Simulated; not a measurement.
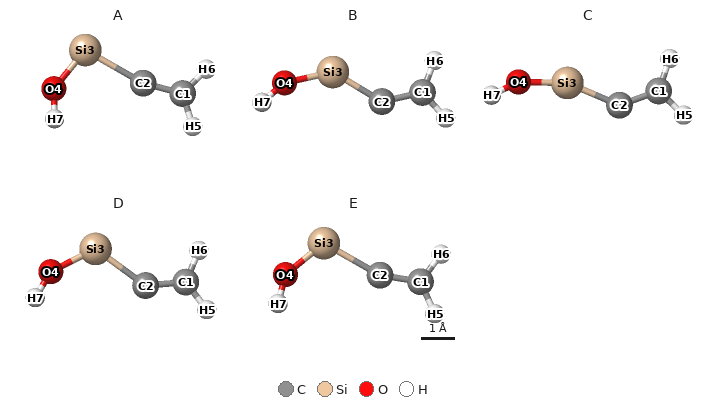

5 geometries from one relaxation of C2H3OSi (charge +1), in shuffled order. A ball-and-stick model, seen face on.

The run was meant to prepare an end point of a later path (hydrogen shift) calculation, from a guessed geometry; whether the relaxed structure still is that end point isn't judged here.

Level of theory: RHF/6-31G*. (no spin polarisation; force threshold 0.02 eV/Å; at most 50 steps)

Question: Put them in the order of the run, from the start to the converged end.

Answer: C, B, D, E, A. They are steps 0, 2, 4, 6, 13, at +109.0 kJ/mol, +55.4 kJ/mol, +22.2 kJ/mol, +8.86 kJ/mol relative to the last. The largest move after the best rigid fit is that of H7, 1.27 Å. By element the largest moves are H 1.27 Å, Si 1.10 Å, C 0.72 Å, O 0.27 Å. Some distances before and after: C2–Si3 1.772 → 2.084 Å, Si3–O4 1.543 → 1.589 Å, C1–C2 1.317 → 1.280 Å, O4–H7 0.965 → 0.948 Å. Among the angles between lasting bonds that change: C2–Si3–O4 157.9° → 99.6°, C1–C2–Si3 137.0° → 164.7°, Si3–O4–H7 152.9° → 140.0°. The energy falls by 109.0 kJ/mol in 12 accepted moves (13 points after the start). The largest force component goes from 1.5 to 0.0085 eV/Å. The line search rejected the trial step at point 9 of the run, counted from 0. Cost: 14 s on 1 thread of Arm Neoverse V2, with other jobs on the host, peak memory 0.12 GiB.
